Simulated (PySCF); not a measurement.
NMR shielding calculation, with input and output: C$_{4}$H$_{8}$O$_{2}$

System: C$_{4}$H$_{8}$O$_{2}$ (isobutyric acid).
Method: GIAO PBE0/pcSseg-2 NMR shielding, non-relativistic, gas phase (PySCF 2.14.0).

The geometry comes from this level: PBE0-D3(BJ)/def2-TZVP. Figures and captions count atoms from 1; the log counts them from 0 in places.

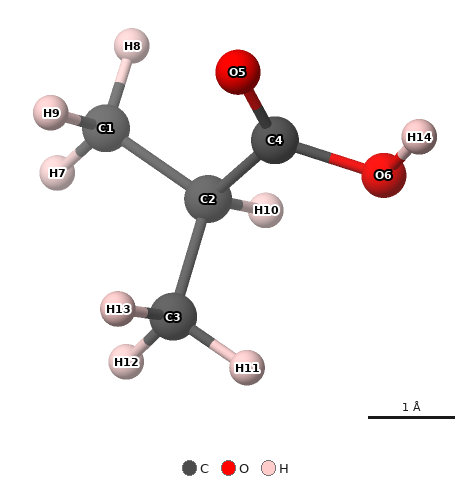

Figure 1. The structure as given in the input (ball-and-stick view, seen at a tilt; atoms are numbered from 1 in the order of the input). Bond lengths as drawn: C–C 1.51 to 1.53 Å, C–H 1.09 Å, C–O 1.20 to 1.35 Å and H–O 0.97 Å.

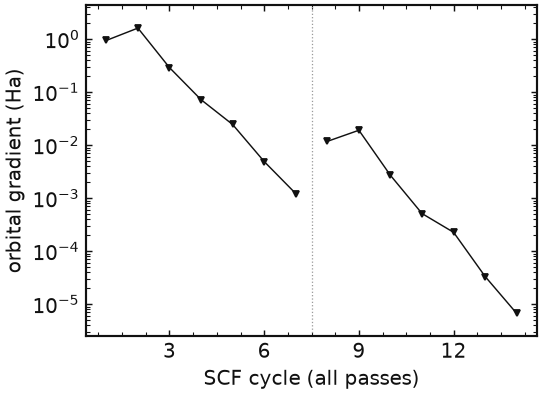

Figure 2. Convergence of the self-consistent field: orbital gradient against the SCF cycle. The dotted line marks the change from a coarse to the final integration grid. The first 7 cycles use a coarse grid, the final grid takes over at cycle 8, and the field converges after 14 cycles in all.

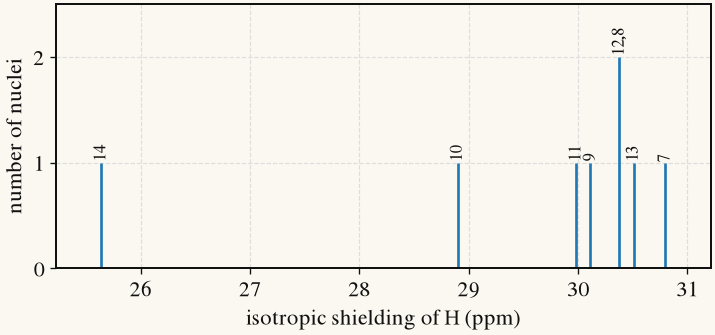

Figure 3. Isotropic shieldings of the hydrogen nuclei in this fixed geometry, labelled by atom number; shielding grows to the right, so chemical shift grows to the left. The least shielded is H14 (25.6 ppm), the most shielded H7 (30.8 ppm).

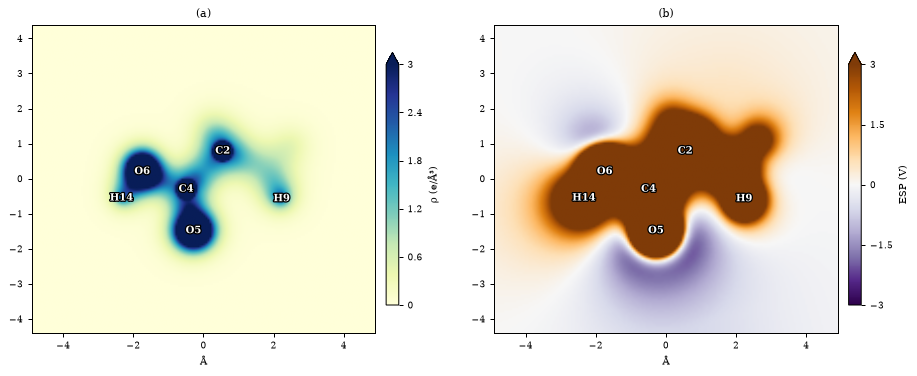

Figure 4. (a) total electron density; (b) molecular electrostatic potential on the plane of atoms C2, C4 and O6. C–O (1.20 Å): ρ at the midpoint is about 3.5 e/Å³. O–H (0.97 Å): ρ at the midpoint is about 3.8 e/Å³, with its minimum of 2.5 e/Å³ about 0.8 Å from O.

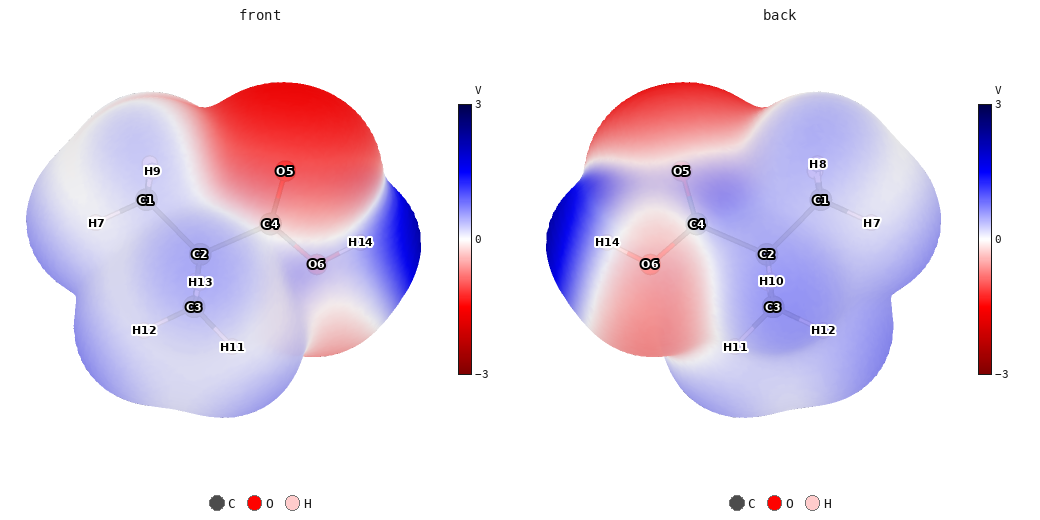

Figure 5. The molecular electrostatic potential painted on the density surface at 0.001 e/bohr³, seen at a tilt and from behind; red is negative and blue positive. Its dipole moment is 1.73 D.

The input that produced these results follows, with the program's output.

**Input file**
```
{"job": {"kind": "nmr", "xc": "PBE0", "basis": "pcSseg-2"}, "charge": 0, "multiplicity": 1}
C     -1.487405     0.506056     0.205578
C     -0.148998     0.081772    -0.369838
C      0.063727    -1.429579    -0.264044
C      0.986526     0.772816     0.341284
O      0.958763     1.199567     1.463889
O      2.092509     0.834915    -0.423093
H     -2.297505    -0.022817    -0.300671
H     -1.651533     1.578616     0.088751
H     -1.534981     0.277468     1.271415
H     -0.083590     0.362970    -1.425349
H      1.018281    -1.730654    -0.698310
H     -0.734579    -1.954473    -0.792356
H      0.042789    -1.746084     0.781621
H      2.778488     1.248150     0.119769
```

The first line tells a small driver script what to run in PySCF; the rest is the geometry in Å.

Command:
```bash
OMP_NUM_THREADS=2 python <driver script> task.json out
```

**The program's output**
```
coarse grid: 11480 points
cycle   1  E = -307.3261774648  dE =  8.023e-01  |g| = 9.435e-01  |ddm| = 2.409e+00
cycle   2  E = -307.0163981097  dE =  3.098e-01  |g| = 1.613e+00  |ddm| = 1.622e+00
cycle   3  E = -307.4766355753  dE = -4.602e-01  |g| = 2.899e-01  |ddm| = 1.190e+00
cycle   4  E = -307.4920260806  dE = -1.539e-02  |g| = 7.200e-02  |ddm| = 1.908e-01
cycle   5  E = -307.4927703016  dE = -7.442e-04  |g| = 2.451e-02  |ddm| = 4.547e-02
cycle   6  E = -307.4928989731  dE = -1.287e-04  |g| = 4.909e-03  |ddm| = 1.909e-02
cycle   7  E = -307.4929038062  dE = -4.833e-06  |g| = 1.219e-03  |ddm| = 3.976e-03
final grid: 110224 points
cycle   8  E = -307.4891880066  dE = -1.002e-04  |g| = 1.178e-02  |ddm| = 5.309e-02
cycle   9  E = -307.4891455322  dE =  4.247e-05  |g| = 1.909e-02  |ddm| = 1.602e-02
cycle  10  E = -307.4892146361  dE = -6.910e-05  |g| = 2.691e-03  |ddm| = 1.056e-02
cycle  11  E = -307.4892159730  dE = -1.337e-06  |g| = 5.128e-04  |ddm| = 1.719e-03
cycle  12  E = -307.4892160095  dE = -3.652e-08  |g| = 2.268e-04  |ddm| = 3.837e-04
cycle  13  E = -307.4892160193  dE = -9.802e-09  |g| = 3.329e-05  |ddm| = 1.288e-04
cycle  14  E = -307.4892160196  dE = -2.141e-10  |g| = 6.692e-06  |ddm| = 2.680e-05
converged SCF energy = -307.4892160196

GIAO shielding tensors (ppm)
atom      isotropic    diamagn.    paramagn.     s11        s22        s33       span
  0 C      166.299     242.098     -75.799    153.505    160.459    184.932     31.427
  1 C      149.035     244.124     -95.089    137.905    142.444    166.755     28.850
  2 C      162.699     242.208     -79.509    145.589    155.374    187.134     41.545
  3 C       -2.047     253.704    -255.751   -108.792     31.709     70.940    179.732
  4 O      -86.194     396.500    -482.694   -326.184   -218.186    285.789    611.973
  5 O      120.910     387.348    -266.438    -30.177    135.557    257.350    287.528
  6 H       30.800      30.018       0.782     26.579     28.822     37.000     10.420
  7 H       30.384      29.569       0.815     26.215     27.704     37.232     11.017
  8 H       30.115      30.590      -0.475     26.925     28.343     35.077      8.152
  9 H       28.899      31.522      -2.623     25.390     27.823     33.484      8.094
 10 H       29.984      29.670       0.314     25.356     28.423     36.172     10.816
 11 H       30.376      29.776       0.600     26.390     28.229     36.510     10.119
 12 H       30.509      30.609      -0.100     27.173     28.738     35.615      8.442
 13 H       25.637      30.503      -4.865     20.589     22.662     33.661     13.072
```

**Key numbers**

| quantity | value |
| --- | --- |
| outcome | converged |
| total energy | −307.489216 hartree |
| HOMO | −8.03 eV |
| LUMO | 0.17 eV |
| dipole moment | 1.73 D |
| isotropic shielding, C | −2.0 to 166.3 ppm |
| isotropic shielding, O | −86.2 to 120.9 ppm |
| isotropic shielding, H | 25.6 to 30.8 ppm |
| hardware | 2 CPU threads, shared host |
| wall time | 45 s (CPU time 1.7 min) |
| peak memory | 2.1 GiB |

Hardware: 2 threads of Intel Xeon Platinum 8581C. The machine was shared with other jobs.
